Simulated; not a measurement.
**Single-point calculation of Bi$_{2}$Se$_{3}$**

Bi$_{2}$Se$_{3}$ (R-3m, 5 atoms in the cell), computed with DFT, PBE, plane waves, PAW, no spin polarisation.

The structure was built on a prototype by a generator; it need not be a known phase. Figures and captions count atoms from 1; the log counts them from 0 in places.

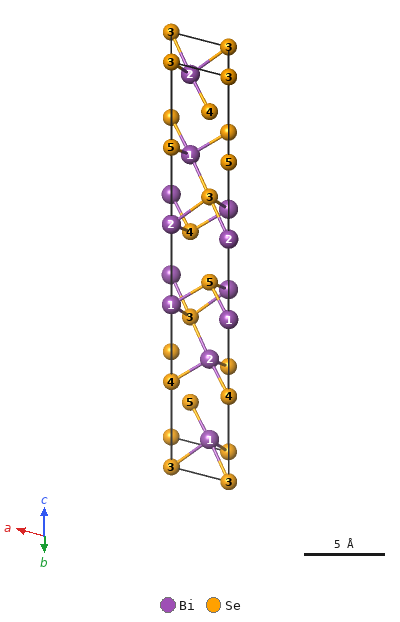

**Figure 1.** The structure as given in the input (ball-and-stick view of the cell 3 times as large as that of the calculation, set on its symmetry axes, seen at an oblique angle; atoms are numbered from 1 in the order of the input). An atom can appear more than once, as a periodic image.

Input file:
```yaml
crystal:
  lattice:
    - [2.074794658905, 1.197883254832, 9.515046674908]
    - [-2.074794658905, 1.197883254832, 9.515046674908]
    - [-6.371937527887e-33, -2.395766509664, 9.515046674908]
  atoms:
    - { symbol: Bi, position: [0.4007448928947, 0.4007448928947, 0.4007448928947] }
    - { symbol: Bi, position: [0.5992551071053, 0.5992551071053, 0.5992551071053] }
    - { symbol: Se, position: [6.028085457214e-21, 6.028085457213e-21, 6.028085457214e-21] }
    - { symbol: Se, position: [0.2107583381087, 0.2107583381087, 0.2107583381087] }
    - { symbol: Se, position: [0.7892416618913, 0.7892416618913, 0.7892416618913] }
basis:
  ecutwfc: 420
  ecutrho_ratio: 4
  xc_grid: 3
kpoints:
  mp_grid: { grid: [6, 6, 6], shift: [0.5, 0.5, 0.5] }
hamiltonian:
  xc: pbe
scf:
  occupations: { method: gaussian, width: 0.05 }
output:
  forces: true
  stress: true
  write_density: true
  write_potential: true
  elf: true
  volumetric_format: npy
```

Hardware: 4 threads of Arm Neoverse V1, 24 GiB of memory available, shared host.

Launch command:
```bash
dft run input.yaml --threads 4 --pin off --max-ram 8192MiB --backend cpu --events-out ev --progress --plain --runs-dir out
```

What the program printed:
```
basis.fft_grid_basis auto: the FFT boxes are laid along the combinations [[1, -1, 0], [0, 1, 0], [0, -1, 1]] of the cell's own vectors, 4.150, 9.812 and 4.150 Å long. The dense box has 30×72×30 points. Along the cell's own vectors, as sized, it would have 72×72×72, 5.76 times as many. Of the 12 symmetry operations that the crystal satisfies within crystal.symmetry.tolerance (time reversal apart; of a slab, those that keep its plane) the dense box along the cell's own vectors carries 12, and the one as laid loses 8 of those. basis.fft_grid_basis: typed keeps the cell's own vectors: state it where this run's energies or levels are differenced outside the engine with another run's, or held beside a run that keeps those vectors. Those combinations have planes normal to reciprocal vector 3, as the cell's own vectors have. Each planar average written beside output.write_density, output.write_potential has a row for each plane of the box: 30. The volumetric files lie along those combinations, not along the cell's own vectors: a cube or XSF file states them, and fields.json those of NumPy files.
Engine: dft, aarch64-unknown-linux-gnu
Pseudopotentials: kind: paw
Pseudopotential: Bi, paw, valence charge 15, recommended cutoff 420 eV (normal), Bi.paw
Pseudopotential: Se, paw, valence charge 16, recommended cutoff 420 eV (normal), Se.paw
Functional definition: PBE
  parameter kappa = 0.804
  parameter beta = 0.06672455060314922
  exchange = pbe_x(kappa = kappa, mu = beta*pi^2/3)
  correlation = pbe_c(beta = beta)
Crystal: 5 atoms, lattice volume = 141.890 Å³
Basis set: ecut = 420 eV, 2737 PW (Γ), FFT grids on a1−a2, a2, −a2+a3, exchange–correlation on 90×216×90 points (27 copies of the dense FFT grid, shifted against one another)
Bands: 47, of which v1, the nominal top of the filled ones, is band 39 counted from 1 (38 counted from 0)
Symmetry: 12 space group operations
Space group: R-3m (ITA 166), of the structure as read, at distance tolerance 5.2e-5 Å
k-points: 28 of 216
Non-local potential: Bi, projectors of the file, l = 0: 2, l = 1: 2, l = 2: 2, l = 3: 2
Non-local potential: Se, projectors of the file, l = 0: 2, l = 1: 2, l = 2: 3, l = 3: 1
PAW form: soft (Blöchl's): semilocal exchange-correlation on the pseudo side does not see the compensation charge
PAW one-centre angular grid: Bi, 590 points (default); XC on 64 Gauss nodes
PAW one-centre angular grid: Se, 590 points (default); XC on 64 Gauss nodes
Initial density: superposition of atomic densities (neutral atoms: chi_scale 0, normalization atom), corrected by the library's trained network
Initial wavefunctions: pseudopotential atomic-orbital guess
Functional: x = pbe(κ = 0.804, μ = 0.2195149727645171), c = pbe(β = 0.06672455060314922)
SCF iter   1: F=—  HF=-41202.221101 eV  |F-HF|=—  |Δ(HF+E_count)|=         —  Δρ=1.31e-3  dr2=4.95e-3  ethr=1.77e-3  ⟨swp⟩=7.9  Hψ=5246  notcnv=0  defer=2
preconditioner: auto → Resta (q_TF=auto, 2.469 Å⁻¹)  ε∞=4.1  [insulator: Δε(μ)=0.329 eV  Ē_g=9.337 eV  σ=0.050 eV  W_gap=1.00  n_scr=36 (ndim 8)  ℏωp=16.5 eV  f_vac=0.030  D(μ)=0.00/eV (n_scr^D=0)  ε∞_Penn≈4.1]
SCF iter   2: F=—  HF=-41202.219201 eV  |F-HF|=—  |Δ(HF+E_count)|=   1.90e-3  Δρ=6.48e-4  dr2=7.10e-4  ethr=6.35e-6  ⟨swp⟩=2.0  Hψ=2234  notcnv=0  defer=13
SCF iter   3: F=—  HF=-41202.219300 eV  |F-HF|=—  |Δ(HF+E_count)|=   9.93e-5  Δρ=3.32e-4  dr2=1.80e-4  ethr=9.10e-7  ⟨swp⟩=2.3  Hψ=1756  notcnv=0  defer=13
SCF iter   4: F=—  HF=-41202.219406 eV  |F-HF|=—  |Δ(HF+E_count)|=   1.06e-4  Δρ=1.14e-4  dr2=2.86e-5  ethr=2.31e-7  ⟨swp⟩=2.4  Hψ=2004  notcnv=0  defer=13
SCF iter   5: F=—  HF=-41202.219431 eV  |F-HF|=—  |Δ(HF+E_count)|=   2.58e-5  Δρ=4.29e-5  dr2=3.05e-6  ethr=3.66e-8  ⟨swp⟩=2.0  Hψ=1885  notcnv=0  defer=13
SCF iter   6: F=—  HF=-41202.219435 eV  |F-HF|=—  |Δ(HF+E_count)|=   3.45e-6  Δρ=1.23e-5  dr2=3.47e-7  ethr=3.91e-9  ⟨swp⟩=2.0  Hψ=2365  notcnv=0  defer=13
SCF iter   7: F=-41202.219435 eV  HF=-41202.219435 eV  |F-HF|=3.22e-8  |Δ(HF+E_count)|=   1.73e-7  Δρ=5.74e-6  dr2=4.72e-8  ethr=1.28e-10  ⟨swp⟩=14.2  Hψ=11138  notcnv=0
SCF 1 converged in 7 iterations: F = -41202.219435 eV  dr2 = 4.72e-8
  greatest PAW one-centre occupation: 1.000 electrons in one spin orbital (limit 2), on the Se atom at site 4 (counted from 0), in its partial waves of l = 2
```

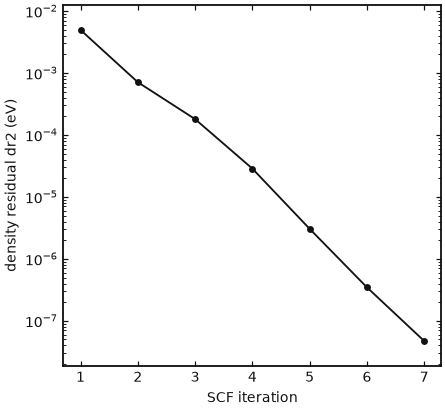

**Figure 2.** Convergence of the self-consistent field: density residual dr2 against the SCF iteration. The residual falls at every step.

```
SCF converged after 7 iterations
Free energy (F): -41202.219435 eV
Harris-Foulkes:  -41202.219435 eV  (|F-HF|=3.22e-8)
Internal energy: -41202.219435 eV  (E = F + TS)
E sigma→0 (E₀):  -41202.219435 eV
Fermi energy:    9.199125 eV
--- Per-component energies (eV) ---
  E_band       = -1338.887355
  E_kinetic    = 957.296456
  E_local      = -10326.946364  (includes V_loc(G=0)·N_el)
  E_nonlocal   = -663.268209
  E_hartree    = 4596.702431
  E_xc         = -616.761170
  E_vxc        = -584.567289  (∫ρ·V_xc dr)
  E_paw        = -27059.197614  (= ΣΔE_a)
  E_vpaw       = 85.191898  (= ΣTr[D̂ρ^β])
  E_aug_tail   = -0.002630  (compensation charges beyond the density's cutoff)
  E_ewald      = -8090.042335
  E_smearing   = -0.000000  (= −TS)
  E_closure    = 0.000000  (closes the sum)
  Σ components = -41202.219435   (vs F -41202.219435, Δ=0.00e0)
--- Forces (eV/Å), atoms counted from 1 ---
  atom   1  Bi     0.00000000     0.00000000    -0.00181121
  atom   2  Bi    -0.00000000    -0.00000000     0.00181121
  atom   3  Se     0.00000000     0.00000000     0.00000000
  atom   4  Se     0.00000000     0.00000000     0.00894001
  atom   5  Se    -0.00000000    -0.00000000    -0.00894001
  max |Σ_I F_I| component: 0.00e0 eV/Å
--- Stress (GPa, compression-positive) ---
        2.036019       0.000000      -0.000000
        0.000000       2.036019       0.000000
       -0.000000       0.000000       2.077544
  P = ⅓ Tr σ = 2.0499 GPa (20.499 kbar)
--- Band table (eV; the first three rows and the last of 28) ---
  k-point 0: bands = ["-38.3017", "-38.3017", "-38.3006", "-38.3006", "-38.2993", "-38.2993", "-38.2992", "-38.2991", "-38.2991", "-38.2990", "-38.2020", "-38.1941", "-38.1941", "-38.1646", "-38.1646", "-14.0516", "-14.0516", "-14.0498", "-14.0498", "-14.0402", "-14.0377", "-14.0298", "-14.0298", "-14.0271", "-14.0271", "-5.3219", "-4.5680", "-3.7581", "-0.5098", "0.3203", "6.7671", "7.0660", "7.1830", "7.1830", "7.2707", "7.2707", "7.8705", "7.8705", "9.0314", "9.3668", "10.4566", "10.4566", "11.2230", "11.7832", "11.7832", "14.9147", "15.9084"]
  k-point 1: bands = ["-38.3017", "-38.3017", "-38.3007", "-38.3006", "-38.2994", "-38.2993", "-38.2992", "-38.2991", "-38.2991", "-38.2990", "-38.2020", "-38.1941", "-38.1941", "-38.1646", "-38.1645", "-14.0551", "-14.0526", "-14.0455", "-14.0437", "-14.0369", "-14.0346", "-14.0327", "-14.0307", "-14.0300", "-14.0271", "-5.0641", "-4.3940", "-3.5831", "-0.7082", "0.0667", "5.6764", "5.8984", "6.4414", "6.5792", "7.0824", "7.7341", "7.8236", "8.0124", "8.3815", "10.4026", "11.0049", "11.1239", "11.2440", "11.7904", "12.3687", "14.1626", "15.2070"]
  k-point 2: bands = ["-38.3017", "-38.3015", "-38.3009", "-38.3006", "-38.2994", "-38.2993", "-38.2991", "-38.2991", "-38.2991", "-38.2989", "-38.2019", "-38.1941", "-38.1941", "-38.1646", "-38.1644", "-14.0644", "-14.0603", "-14.0417", "-14.0375", "-14.0371", "-14.0345", "-14.0272", "-14.0267", "-14.0249", "-14.0236", "-4.3595", "-3.9143", "-3.2768", "-1.2631", "-0.6803", "4.3626", "5.1594", "5.7809", "6.0315", "6.3282", "6.5113", "7.8457", "7.9124", "8.6749", "9.9481", "10.9981", "11.1914", "12.1545", "12.8247", "13.3878", "13.6614", "15.3401"]
  k-point 27: bands = ["-38.3017", "-38.3017", "-38.3007", "-38.3006", "-38.2994", "-38.2993", "-38.2992", "-38.2991", "-38.2991", "-38.2990", "-38.2020", "-38.1941", "-38.1941", "-38.1646", "-38.1645", "-14.0551", "-14.0526", "-14.0455", "-14.0437", "-14.0369", "-14.0346", "-14.0328", "-14.0307", "-14.0300", "-14.0271", "-4.9229", "-4.6854", "-3.3481", "-0.9567", "0.2325", "5.4824", "6.3371", "6.5095", "6.6619", "6.9041", "7.2013", "7.9009", "7.9764", "8.8210", "9.9429", "10.7964", "11.0967", "11.6436", "12.1113", "12.2864", "14.4892", "15.4037"]
```

File rho_z.tsv:
```
# z_ang	rho[e/angstrom^3]
# format = dft-planar-average/11
# lattice	2.074794659	1.197883255	9.515046675
# lattice	-2.074794659	1.197883255	9.515046675
# lattice	-0.000000000	-2.395766510	9.515046675
# sites	5
# site	83	-0.000000000	0.000000000	11.439319082
# site	83	-0.000000000	0.000000000	17.105820943
# site	34	0.000000000	-0.000000000	0.000000000
# site	34	-0.000000000	0.000000000	6.016126273
# site	34	-0.000000000	0.000000000	22.529013752
0.000000	6.416285e-1
0.327067	6.037963e-1
0.654135	5.265727e-1
0.981202	4.817759e-1
1.308270	5.108177e-1
1.635337	5.943385e-1
1.962405	6.684109e-1
2.289472	6.757435e-1
2.616540	6.173450e-1
2.943607	5.429314e-1
3.270675	4.933535e-1
3.597742	4.757404e-1
3.924810	4.801171e-1
4.251877	4.936112e-1
4.578944	5.054810e-1
4.906012	5.099499e-1
5.233079	5.054810e-1
5.560147	4.936112e-1
5.887214	4.801171e-1
6.214282	4.757404e-1
6.541349	4.933535e-1
6.868417	5.429314e-1
7.195484	6.173450e-1
7.522552	6.757435e-1
7.849619	6.684109e-1
8.176686	5.943385e-1
8.503754	5.108177e-1
8.830821	4.817759e-1
9.157889	5.265727e-1
9.484956	6.037963e-1
```

File v_z.tsv:
```
# z_ang	v_es[eV]	v_tot[eV]
# format = dft-planar-average/11
# xc	pbe
# density_cutoff_ev	1680
# datasets	Bi=:simpson_from_first_knot:soft	Se=:simpson_from_first_knot:soft
# lattice	2.074794659	1.197883255	9.515046675
# lattice	-2.074794659	1.197883255	9.515046675
# lattice	-0.000000000	-2.395766510	9.515046675
# sites	5
# site	83	-0.000000000	0.000000000	11.439319082
# site	83	-0.000000000	0.000000000	17.105820943
# site	34	0.000000000	-0.000000000	0.000000000
# site	34	-0.000000000	0.000000000	6.016126273
# site	34	-0.000000000	0.000000000	22.529013752
0.000000	7.987231e0	-1.332961e0
0.327067	7.998142e0	-1.312216e0
0.654135	7.977021e0	-1.318862e0
0.981202	7.850580e0	-1.448019e0
1.308270	7.616505e0	-1.709159e0
1.635337	7.284863e0	-2.093141e0
1.962405	6.843782e0	-2.599042e0
2.289472	6.285548e0	-3.206405e0
2.616540	5.608917e0	-3.906382e0
2.943607	4.846946e0	-4.679108e0
3.270675	4.098028e0	-5.443709e0
3.597742	3.446485e0	-6.133941e0
3.924810	2.916480e0	-6.721816e0
4.251877	2.532708e0	-7.152992e0
4.578944	2.313666e0	-7.394907e0
4.906012	2.246686e0	-7.467870e0
5.233079	2.313666e0	-7.394907e0
5.560147	2.532708e0	-7.152992e0
5.887214	2.916480e0	-6.721816e0
6.214282	3.446485e0	-6.133941e0
6.541349	4.098028e0	-5.443709e0
6.868417	4.846946e0	-4.679108e0
7.195484	5.608917e0	-3.906382e0
7.522552	6.285548e0	-3.206405e0
7.849619	6.843782e0	-2.599042e0
8.176686	7.284863e0	-2.093141e0
8.503754	7.616505e0	-1.709159e0
8.830821	7.850580e0	-1.448019e0
9.157889	7.977021e0	-1.318862e0
9.484956	7.998142e0	-1.312216e0
```

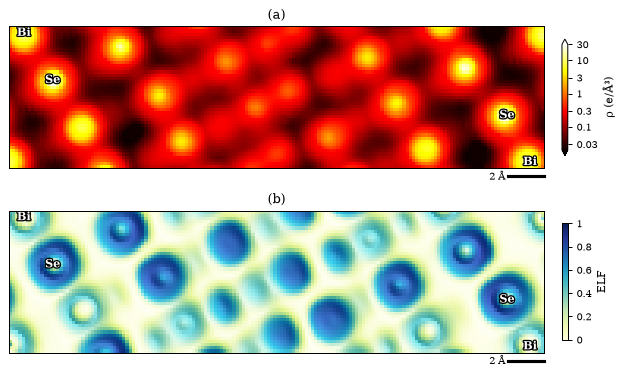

**Figure 3.** (a) valence charge density (pseudo); (b) ELF on the (111) plane of the conventional cell. Atoms in the plane: Bi and Se. Bi–Se (2.87 Å): ρ at the midpoint is about 0.33 e/Å³; the ELF peaks at about 0.80 in the valence shell of Se, 0.9 Å from its nucleus, and drops to about 0.35 between the two atoms. Bi–Se (3.07 Å): ρ at the midpoint is about 0.22 e/Å³; the ELF peaks at about 0.80 in the valence shell of Se, 0.8 Å from its nucleus, and drops to about 0.30 between the two atoms. Away from the nuclei the density in this plane falls to 0.01 e/Å³ at its lowest. The strong features right at Bi lie inside the PAW spheres (semicore, d or f shells) and say nothing about bonding. In a PAW calculation such maps are meaningful between the atoms, not at the nuclei.

Key numbers:

```json
{"quantity": "outcome", "value": "converged"}
{"quantity": "space group (tolerance 0.01 Å)", "value": "R-3m (166)"}
{"quantity": "electrons treated", "value": "78"}
{"quantity": "free energy", "value": "−41202.2194 eV"}
{"quantity": "Fermi energy", "value": "9.199 eV"}
{"quantity": "pressure", "value": "2.05 GPa"}
{"quantity": "largest force (length of the vector)", "value": "0.009 eV/Å"}
{"quantity": "wall time", "value": "4 s (CPU time 15 s)"}
{"quantity": "peak memory", "value": "0.61 GiB"}
```

Settings chosen away from the usual ones: kpoints.mp_grid.shift = [0.5, 0.5, 0.5], basis.xc_grid = 3. Spin–orbit coupling is left out, which matters for Bi.
